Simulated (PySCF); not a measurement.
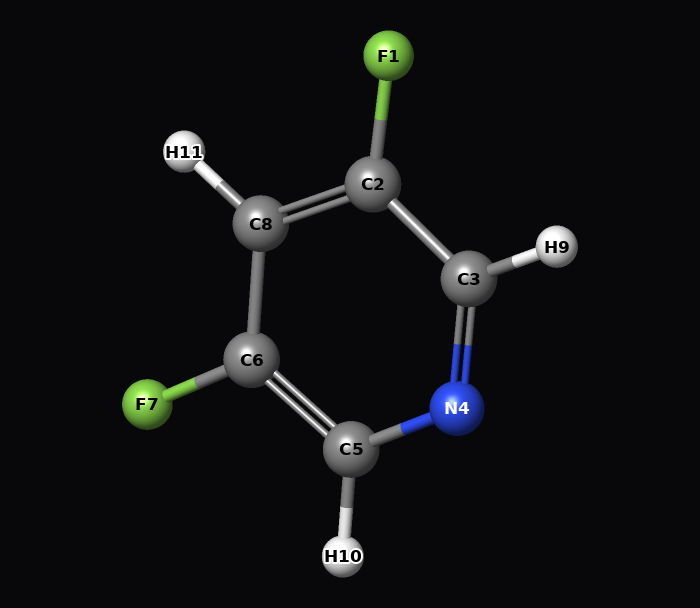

Computed geometry: PBE0-D3(BJ)/def2-SVP optimisation. No frequency run is at hand to confirm it as a minimum. Electric field gradients from the ground-state density, B97-2/pcJ-1 (PySCF 2.14.0), non-relativistic apart from any core potentials.

Give the largest field-gradient component, the quadrupole coupling constant and the asymmetry for 14N at N4 (Q = 20.44 mb).

| atom | V_zz (a.u.) | e²qQ/h (MHz) | η |
| --- | --- | --- | --- |
| N4 | −1.144 | −5.50 | 0.32 |

Time and hardware: the B97-2/pcJ-1 indirect spin-spin coupling run behind this (11 atoms in its input) took 74 s of wall time on one thread (processor not recorded).
